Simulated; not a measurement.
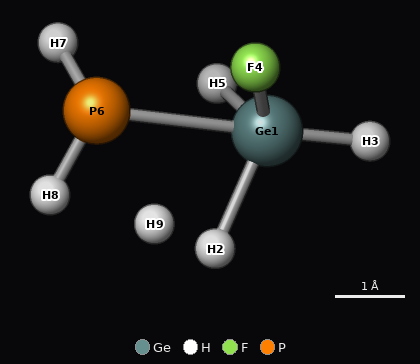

**Figure 1.** The structure as given in the input (ball-and-stick view, seen at a tilt; atoms are numbered from 1 in the order of the input). Sticks mark near contacts. Bond lengths as drawn: F–Ge 1.68 Å, Ge–H 1.55 to 1.90 Å, Ge–P 2.57 Å and H–P 1.42 Å.

# Run report: GePH$_{6}$F, geometry relaxation

- system: GePH$_{6}$F
- method: RKS B3LYP-D4/def2-SVP

The input holds or restrains some coordinates. It belongs to a series of runs on one base structure; here: pulled along the bonds that form and break, towards end A. Figures and captions count atoms from 1; the log counts them from 0 in places.

The input:
```yaml
crystal:
  periodic: [false, false, false]
  atoms:
    - { symbol: Ge, position_ang: [0.0, 0.0, 0.0] }
    - { symbol: H, position_ang: [0.0, 0.0, 1.9] }
    - { symbol: H, position_ang: [1.4616, 0.0, -0.5162] }
    - { symbol: F, position_ang: [-0.7913, 1.3709, -0.5594] }
    - { symbol: H, position_ang: [-0.73, -1.2648, -0.5162] }
    - { symbol: P, position_ang: [-2.4389, 0.0078, 0.8104] }
    - { symbol: H, position_ang: [-3.2078, -0.876, 0.0078] }
    - { symbol: H, position_ang: [-2.4899, -0.4177, 2.1642] }
    - { symbol: H, position_ang: [-0.9744, 0.0031, 1.9571] }
basis:
  gaussian: { orbitals: def2-SVP }
hamiltonian:
  xc: b3lyp
  dispersion: d4
relax:
  f_tol: 0.15
  max_steps: 25
  restrain:
    - { distance: [0, 5], at: 3.47, k: 30.0 }
    - { distance: [8, 1], at: 1.86, k: 30.0 }
    - { distance: [0, 1], at: 1.55, k: 30.0 }
    - { distance: [8, 5], at: 1.42, k: 30.0 }
output:
  orbitals: {}
```

Run on 2 threads of Arm Neoverse V1, 24 GiB of memory available, shared host.

Run as:
```bash
dft run input.yaml --threads 2 --pin off --max-ram 3072MiB --backend cpu --events-out ev --progress --plain --runs-dir out
```

Log:
```
The last accepted step is kept in [file] (removed where the run ends without a failure and the disk answers)
Engine: dft, aarch64-unknown-linux-gnu
Functional definition: B3LYP
  parameter a0 = 0.2
  parameter ax = 0.72
  parameter ac = 0.81
  exchange = (1 - a0 - ax)*slater_x + ax*b88_x + a0*exact_x
  correlation = (1 - ac)*vwn_rpa_c + ac*lyp_c
991 factors; integrals over basis functions are off by at most 5.0e-4 eV
mean field evaluation 1: about -68602.7787 eV, gradient 4.0e1 eV
mean field evaluation 2: about -68580.5014 eV, gradient 9.0e1 eV
mean field evaluation 4: about -68605.8578 eV, gradient 3.7e0 eV
mean field evaluation 8: about -68605.9066 eV, gradient 3.2e-1 eV
mean field evaluation 16: about -68605.9071 eV, gradient 6.4e-5 eV
mean field -68605.90705799 eV, -2521.2205816270 hartree, gradient 6.4e-5 eV, S^2 0.000000; 0 other end points of the search recorded, 0 dependent functions left out
the calculation of the forces begins
reference -68605.90730057 eV, -2521.2205905417 hartree; 31, 31 occupied and 63, 63 virtual orbitals, 991 factors
relax step   1: F+E_penalty+E_count = -68606.20782293 eV  Δ(F+E_penalty+E_count) = +0.000e0 eV  max|allowed force component| = 2.732e0 eV/Å  E_restraint = 28.61092999 eV  max|allowed force component, restraints' pulls added| = 3.656e1 eV/Å  Δτ_max = 0.0000 Å  (28 SCF iters, accepted)
  distance Ge 0 - P 5 = 2.5700 Å
  distance H 8 - H 1 = 0.9761 Å
  distance Ge 0 - H 1 = 1.9000 Å
  distance H 8 - P 5 = 1.8600 Å
these checks for a lower state are left out or cut short: starts, cluster_reference, orbital_swaps, neighbouring_geometries, increment
991 factors; integrals over basis functions are off by at most 7.2e-4 eV
mean field -68606.93244629 eV, -2521.2582639520 hartree, gradient 7.8e-5 eV, S^2 0.000000; 0 other end points of the search recorded, 0 dependent functions left out
the calculation of the forces begins
reference -68606.93268847 eV, -2521.2582728521 hartree; 31, 31 occupied and 63, 63 virtual orbitals, 991 factors
relax step   2: F+E_penalty+E_count = -68607.21679465 eV  Δ(F+E_penalty+E_count) = -1.009e0 eV  max|allowed force component| = 3.234e0 eV/Å  E_restraint = 13.09526843 eV  max|allowed force component, restraints' pulls added| = 2.466e1 eV/Å  Δτ_max = 0.1966 Å  (30 SCF iters, accepted)
  distance Ge 0 - P 5 = 2.8303 Å
  distance H 8 - H 1 = 1.3030 Å
  distance Ge 0 - H 1 = 1.8041 Å
  distance H 8 - P 5 = 1.7183 Å
these checks for a lower state are left out or cut short: starts, cluster_reference, orbital_swaps, neighbouring_geometries, increment
991 factors; integrals over basis functions are off by at most 9.3e-4 eV
mean field -68607.99987046 eV, -2521.2974910668 hartree, gradient 8.4e-5 eV, S^2 0.000000; 0 other end points of the search recorded, 0 dependent functions left out
the calculation of the forces begins
reference -68608.00011570 eV, -2521.2975000793 hartree; 31, 31 occupied and 63, 63 virtual orbitals, 991 factors
relax step   3: F+E_penalty+E_count = -68608.27284305 eV  Δ(F+E_penalty+E_count) = -1.056e0 eV  max|allowed force component| = 4.284e0 eV/Å  E_restraint = 3.72636505 eV  max|allowed force component, restraints' pulls added| = 1.137e1 eV/Å  Δτ_max = 0.1974 Å  (29 SCF iters, accepted)
  distance Ge 0 - P 5 = 3.0811 Å
  distance H 8 - H 1 = 1.6149 Å
  distance Ge 0 - H 1 = 1.6688 Å
  distance H 8 - P 5 = 1.5715 Å
these checks for a lower state are left out or cut short: starts, cluster_reference, orbital_swaps, neighbouring_geometries, increment
991 factors; integrals over basis functions are off by at most 9.8e-4 eV
mean field evaluation 32: about -68609.4599 eV, gradient 2.1e-1 eV
mean field -68609.46696690 eV, -2521.3514058665 hartree, gradient 1.3e-5 eV, S^2 0.000000; 0 other end points of the search recorded, 0 dependent functions left out
the calculation of the forces begins
reference -68609.46721309 eV, -2521.3514149138 hartree; 31, 31 occupied and 63, 63 virtual orbitals, 991 factors
relax step   4: F+E_penalty+E_count = -68609.73037652 eV  Δ(F+E_penalty+E_count) = -1.458e0 eV  max|allowed force component| = 3.350e0 eV/Å  E_restraint = 0.54368242 eV  max|allowed force component, restraints' pulls added| = 3.548e0 eV/Å  Δτ_max = 0.1947 Å  (27 SCF iters, accepted)
  distance Ge 0 - P 5 = 3.3042 Å
  distance H 8 - H 1 = 1.8104 Å
  distance Ge 0 - H 1 = 1.5737 Å
  distance H 8 - P 5 = 1.4958 Å
these checks for a lower state are left out or cut short: starts, cluster_reference, orbital_swaps, neighbouring_geometries, increment
991 factors; integrals over basis functions are off by at most 9.9e-4 eV
mean field -68610.59034298 eV, -2521.3926891759 hartree, gradient 6.2e-6 eV, S^2 0.000000; 0 other end points of the search recorded, 0 dependent functions left out
the calculation of the forces begins
reference -68610.59058970 eV, -2521.3926982429 hartree; 31, 31 occupied and 63, 63 virtual orbitals, 991 factors
relax step   5: F+E_penalty+E_count = -68610.84719286 eV  Δ(F+E_penalty+E_count) = -1.117e0 eV  max|allowed force component| = 1.388e0 eV/Å  E_restraint = 0.06297111 eV  max|allowed force component, restraints' pulls added| = 1.917e0 eV/Å  Δτ_max = 0.1948 Å  (27 SCF iters, accepted)
  distance Ge 0 - P 5 = 3.4281 Å
  distance H 8 - H 1 = 1.8616 Å
  distance Ge 0 - H 1 = 1.5572 Å
  distance H 8 - P 5 = 1.4689 Å
these checks for a lower state are left out or cut short: starts, cluster_reference, orbital_swaps, neighbouring_geometries, increment
991 factors; integrals over basis functions are off by at most 9.9e-4 eV
mean field -68611.09579984 eV, -2521.4112643729 hartree, gradient 8.4e-5 eV, S^2 0.000000; 0 other end points of the search recorded, 0 dependent functions left out
the calculation of the forces begins
reference -68611.09604725 eV, -2521.4112734650 hartree; 31, 31 occupied and 63, 63 virtual orbitals, 991 factors
relax step   6: F+E_penalty+E_count = -68611.34898491 eV  Δ(F+E_penalty+E_count) = -5.018e-1 eV  max|allowed force component| = 6.815e-1 eV/Å  E_restraint = 0.01004140 eV  max|allowed force component, restraints' pulls added| = 9.021e-1 eV/Å  Δτ_max = 0.1948 Å  (24 SCF iters, accepted)
  distance Ge 0 - P 5 = 3.4680 Å
  distance H 8 - H 1 = 1.8726 Å
  distance Ge 0 - H 1 = 1.5486 Å
  distance H 8 - P 5 = 1.4424 Å
these checks for a lower state are left out or cut short: starts, cluster_reference, orbital_swaps, neighbouring_geometries, increment
991 factors; integrals over basis functions are off by at most 1.0e-3 eV
mean field -68611.25467565 eV, -2521.4171029515 hartree, gradient 1.7e-5 eV, S^2 0.000000; 0 other end points of the search recorded, 0 dependent functions left out
the calculation of the forces begins
reference -68611.25492434 eV, -2521.4171120905 hartree; 31, 31 occupied and 63, 63 virtual orbitals, 991 factors
relax step   7: F+E_penalty+E_count = -68611.50709618 eV  Δ(F+E_penalty+E_count) = -1.581e-1 eV  max|allowed force component| = 3.629e-1 eV/Å  E_restraint = 0.00503275 eV  max|allowed force component, restraints' pulls added| = 4.161e-1 eV/Å  Δτ_max = 0.1998 Å  (25 SCF iters, accepted)
  distance Ge 0 - P 5 = 3.4805 Å
  distance H 8 - H 1 = 1.8716 Å
  distance Ge 0 - H 1 = 1.5460 Å
  distance H 8 - P 5 = 1.4286 Å
these checks for a lower state are left out or cut short: starts, cluster_reference, orbital_swaps, neighbouring_geometries, increment
991 factors; integrals over basis functions are off by at most 1.0e-3 eV
mean field -68611.30722979 eV, -2521.4190342806 hartree, gradient 2.3e-5 eV, S^2 0.000000; 0 other end points of the search recorded, 0 dependent functions left out
the calculation of the forces begins
reference -68611.30747970 eV, -2521.4190434643 hartree; 31, 31 occupied and 63, 63 virtual orbitals, 991 factors
relax step   8: F+E_penalty+E_count = -68611.55808231 eV  Δ(F+E_penalty+E_count) = -5.099e-2 eV  max|allowed force component| = 5.329e-1 eV/Å  E_restraint = 0.00650207 eV  max|allowed force component, restraints' pulls added| = 8.416e-2 eV/Å  Δτ_max = 0.1999 Å  (26 SCF iters, accepted)
  distance Ge 0 - P 5 = 3.4875 Å
  distance H 8 - H 1 = 1.8702 Å
  distance Ge 0 - H 1 = 1.5454 Å
  distance H 8 - P 5 = 1.4217 Å
991 factors; integrals over basis functions are off by at most 1.0e-3 eV
mean field evaluation 64: about -68611.3002 eV, gradient 7.2e-2 eV
```

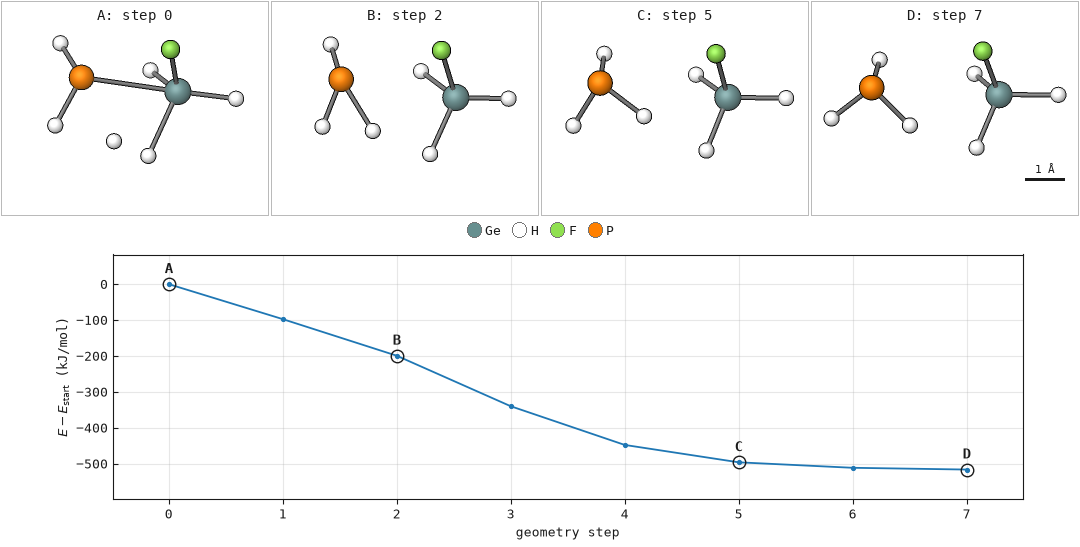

**Figure 2.** Frames of the restrained relaxation (ball-and-stick view, seen at a tilt) above the curves, on which the letters mark them (the first geometry is step 0 here and step 1 in the log).

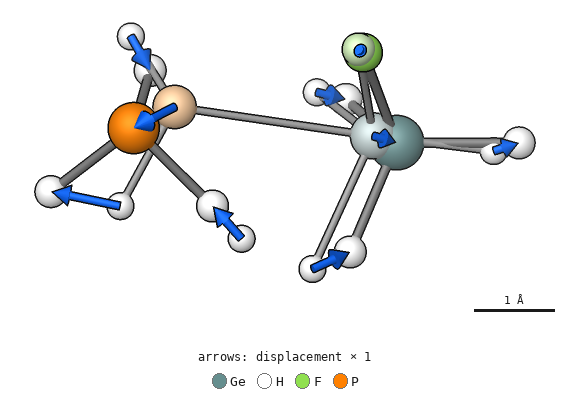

**Figure 3.** Start (faint) and end (solid) with the displacements as blue arrows, at true length (ball-and-stick view, seen at a tilt). The two geometries are laid on each other by the best rigid fit. The energy falls by 516.2 kJ/mol in 7 geometry steps. The largest force component goes from 2.7 to 0.53 eV/Å. The largest move after the best rigid fit is that of H8, 0.89 Å. By element the largest moves are H 0.89 Å, P 0.74 Å, Ge 0.34 Å, F 0.17 Å. Among the contacts that change: Ge1–P6 2.570 → 3.487 Å, P6–H9 1.860 → 1.422 Å, Ge1–H2 1.900 → 1.545 Å, Ge1–F4 1.679 → 1.750 Å. New bonds form: P6–H9 (1.86 → 1.42 Å). Bonds break: Ge1–P6 (2.57 → 3.49 Å). Among the angles that change: H7–P6–H8 109.4° → 92.0°, H3–Ge1–F4 109.5° → 105.8°, H2–Ge1–H3 109.5° → 112.7°. (Atoms are counted from 1 in the order of the input.)

```
mean field -68611.30722979 eV, -2521.4190342806 hartree, gradient 2.3e-5 eV, S^2 0.000000; 1 other end points of the search recorded, 0 dependent functions left out
the calculation of the forces begins
reference -68611.30747970 eV, -2521.4190434643 hartree; 31, 31 occupied and 63, 63 virtual orbitals, 991 factors
Total energy: -68611.55833221 eV, -2521.4282621243 hartree
Atom 0 at     0.317944    -0.093146    -0.074009 Å, force     0.470125    -0.088226    -0.045537 eV/Å
Atom 1 at     0.347961    -0.055843     1.470665 Å, force     0.262910    -0.010092    -0.238412 eV/Å
Atom 2 at     1.698115     0.180873    -0.701445 Å, force    -0.000828     0.011731    -0.001281 eV/Å
Atom 3 at    -0.714317     1.219724    -0.598218 Å, force    -0.069986     0.036939     0.033629 eV/Å
Atom 4 at    -0.317705    -1.383266    -0.612151 Å, force    -0.001770    -0.034186     0.020046 eV/Å
Atom 5 at    -2.843961     0.276365     1.350203 Å, force    -0.532856     0.021001     0.220792 eV/Å
Atom 6 at    -2.817679    -0.726872     0.334096 Å, force     0.071837     0.016268    -0.014882 eV/Å
Atom 7 at    -3.343590    -0.653668     2.327197 Å, force     0.007034     0.084158    -0.059095 eV/Å
Atom 8 at    -1.497468     0.059134     1.751362 Å, force    -0.206466    -0.037595     0.084741 eV/Å
Dipole moment:     0.335577    -0.436404     0.128304 e Å
```

Trajectory as extended XYZ (Å, eV, eV/Å), 8 frames, from step=1 to step=8:
```
9
Properties=species:S:1:pos:R:3:forces:R:3 step=1 energy=-68606.20782
Ge    0.0000    0.0000    0.0000    0.4857  -2.2829   1.0561
H     0.0000    0.0000    1.9000    0.8214   0.0127  -0.4591
H     1.4616    0.0000   -0.5162    0.5798   0.6876  -0.0275
F    -0.7913    1.3709   -0.5594    0.5173   2.6040  -1.5671
H    -0.7300   -1.2648   -0.5162    0.6457  -0.3089   0.4191
P    -2.4389    0.0078    0.8104   -2.7323   1.9728   1.1582
H    -3.2078   -0.8760    0.0078    0.3564  -1.0820   0.3982
H    -2.4899   -0.4177    2.1642   -0.9812  -0.3815   0.5543
H    -0.9744    0.0031    1.9571    0.3071  -1.2217  -1.5323
9
Properties=species:S:1:pos:R:3:forces:R:3 step=2 energy=-68607.21680
Ge    0.1269   -0.0013    0.0151   -0.9097  -1.3062   2.0057
H     0.1376   -0.0004    1.8191    0.7214  -0.0337  -2.0785
H     1.4825    0.0066   -0.5216    1.8012   0.4803  -0.9446
F    -0.7704    1.3679   -0.5612    0.7588   0.5959  -0.4165
H    -0.7175   -1.2616   -0.5086    0.6954   0.5868   0.6877
P    -2.5603    0.0326    0.9029   -1.3900   3.2337   1.0178
H    -3.2054   -0.8857    0.0137    0.9926  -1.3699   0.5199
H    -2.5015   -0.4272    2.1866   -1.9647  -1.3278   1.7499
H    -1.1627   -0.0076    1.9018   -0.7052  -0.8591  -2.5413
9
Properties=species:S:1:pos:R:3:forces:R:3 step=3 energy=-68608.27284
Ge    0.2563   -0.0097    0.0475   -4.2837  -0.7841   1.6921
H     0.2606    0.0017    1.7163    0.5844   0.0147  -1.7317
H     1.5194    0.0101   -0.5449    3.1078   0.4008  -1.5691
F    -0.7559    1.3514   -0.5526    1.3020  -0.5064   0.2257
H    -0.7085   -1.2439   -0.4967    1.2769   0.8970   0.6896
P    -2.6735    0.0817    0.9968   -0.9364   2.9765  -0.1417
H    -3.1810   -0.9016    0.0257    1.4140  -0.6474   0.9502
H    -2.5385   -0.4535    2.2173   -2.2545  -2.0903   2.5080
H    -1.3496   -0.0128    1.8383   -0.2105  -0.2607  -2.6232
9
Properties=species:S:1:pos:R:3:forces:R:3 step=4 energy=-68609.73038
Ge    0.3088   -0.0467    0.0551   -3.3499   0.0297   0.1712
H     0.3396    0.0034    1.6277    0.3773  -0.0124  -0.6561
H     1.6004    0.0199   -0.5884    1.7721   0.2551  -0.9087
F    -0.7173    1.3340   -0.5400    1.2622  -0.7967   0.4279
H    -0.6594   -1.2196   -0.4796    1.0761   0.4688   0.4791
P    -2.8181    0.1568    1.1033   -0.3097   1.1882  -0.4535
H    -3.1231   -0.9052    0.0674    1.1413   0.3730   1.3469
H    -2.6336   -0.5245    2.2732   -1.9591  -1.8341   1.6887
H    -1.4680    0.0052    1.7289   -0.0103   0.3285  -2.0956
9
Properties=species:S:1:pos:R:3:forces:R:3 step=5 energy=-68610.84719
Ge    0.3122   -0.0704    0.0283   -1.3883   0.5513  -0.0247
H     0.3672   -0.0055    1.5832    0.3128  -0.0290  -0.3740
H     1.6570    0.0351   -0.6246    0.6641   0.0911  -0.3612
F    -0.6667    1.3278   -0.5313    0.8052  -0.5611   0.2647
H    -0.5966   -1.2221   -0.4613    0.4648  -0.1128   0.0930
P    -2.9008    0.2036    1.1916    0.4476  -0.2948  -0.0913
H    -3.0567   -0.8812    0.1499    0.5935   0.7562   1.1783
H    -2.7930   -0.6238    2.3252   -1.3389  -0.8417   0.5324
H    -1.4933    0.0598    1.5866   -0.5608   0.4407  -1.2171
9
Properties=species:S:1:pos:R:3:forces:R:3 step=6 energy=-68611.34899
Ge    0.3088   -0.0678    0.0023   -0.2440   0.2345  -0.0714
H     0.3741   -0.0058    1.5482    0.2837  -0.0136  -0.2273
H     1.6863    0.0438   -0.6468    0.1895   0.0198  -0.1416
F    -0.6199    1.3364   -0.5386    0.3267  -0.2169   0.0847
H    -0.5464   -1.2556   -0.4691    0.2476  -0.1000  -0.0135
P    -2.9123    0.2106    1.2569    0.1382  -0.5591   0.1731
H    -3.0016   -0.8476    0.2318    0.2819   0.5466   0.6815
H    -2.9657   -0.7066    2.3606   -0.6054  -0.1022  -0.0818
H    -1.4941    0.1159    1.5024   -0.6182   0.1910  -0.4037
9
Properties=species:S:1:pos:R:3:forces:R:3 step=7 energy=-68611.50710
Ge    0.3032   -0.0816   -0.0421    0.1689   0.0056   0.0161
H     0.3611   -0.0163    1.5014    0.2703   0.0050  -0.2112
H     1.6870    0.0967   -0.6799    0.0727  -0.0015  -0.0951
F    -0.6637    1.2814   -0.5845    0.0679  -0.0717   0.0554
H    -0.4573   -1.3332   -0.5093    0.1276  -0.0269  -0.0343
P    -2.8841    0.2456    1.3175   -0.2166  -0.3629   0.1940
H    -2.8550   -0.7485    0.2629    0.0760   0.2705   0.3366
H    -3.1616   -0.7359    2.3344   -0.2490   0.0723  -0.1537
H    -1.5002    0.1151    1.6473   -0.3177   0.1095  -0.1079
9
Properties=species:S:1:pos:R:3:forces:R:3 step=8 energy=-68611.55808
Ge    0.3179   -0.0931   -0.0740    0.4701  -0.0882  -0.0455
H     0.3480   -0.0558    1.4707    0.2629  -0.0101  -0.2384
H     1.6981    0.1809   -0.7014   -0.0008   0.0117  -0.0013
F    -0.7143    1.2197   -0.5982   -0.0700   0.0369   0.0336
H    -0.3177   -1.3833   -0.6122   -0.0018  -0.0342   0.0200
P    -2.8440    0.2764    1.3502   -0.5329   0.0210   0.2208
H    -2.8177   -0.7269    0.3341    0.0718   0.0163  -0.0149
H    -3.3436   -0.6537    2.3272    0.0070   0.0842  -0.0591
H    -1.4975    0.0591    1.7514   -0.2065  -0.0376   0.0847
```

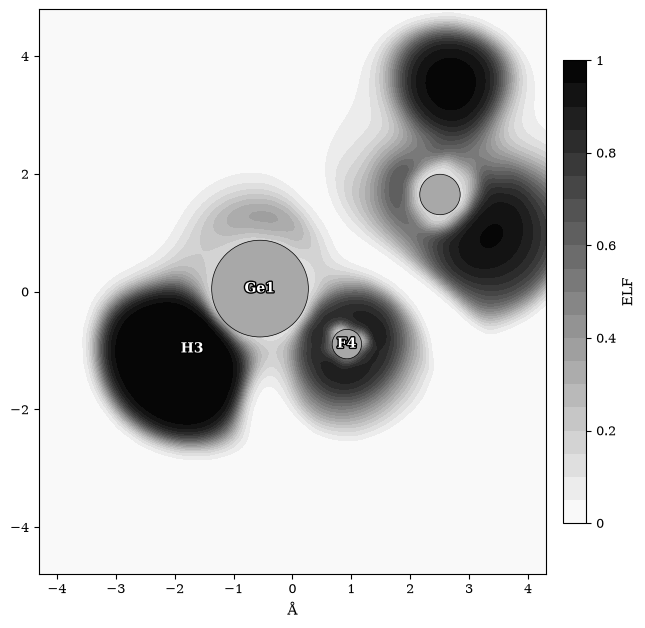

**Figure 4.** Electron localisation function on the plane of atoms H3, Ge1 and F4. Grey discs, where drawn, cover atomic cores. Atoms in the plane: Ge, H and F. Ge–F (1.75 Å): the ELF peaks at about 0.80 in the valence shell of F, 0.5 Å from its nucleus, and is about 0.20 at the midpoint. Ge–H (1.54 Å): the ELF climbs to about 1 towards the hydrogen, as it does in any bond to H.

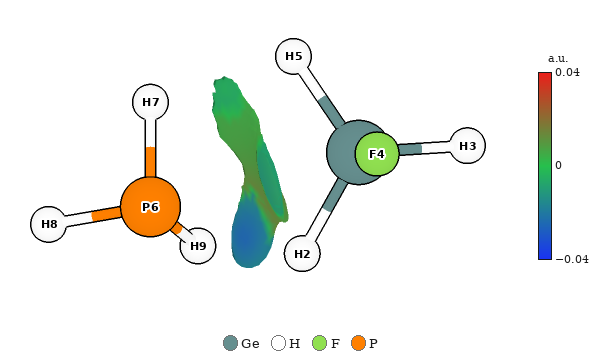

**Figure 5.** Non-covalent interaction (NCI) plot: the surface where the reduced density gradient is 0.5, for densities under 0.05 a.u., coloured by sign(λ₂)ρ; seen at an oblique angle.

Results in brief:

- outcome: converged under the restraints of the input
- total energy: −68611.5583 eV
- mean-field energy: −68611.3075 eV
- largest force (length of the vector) at the end, held atoms and coordinates included: 0.577 eV/Å
- wall time: 19 s (CPU time 37 s)
- peak memory: 0.19 GiB
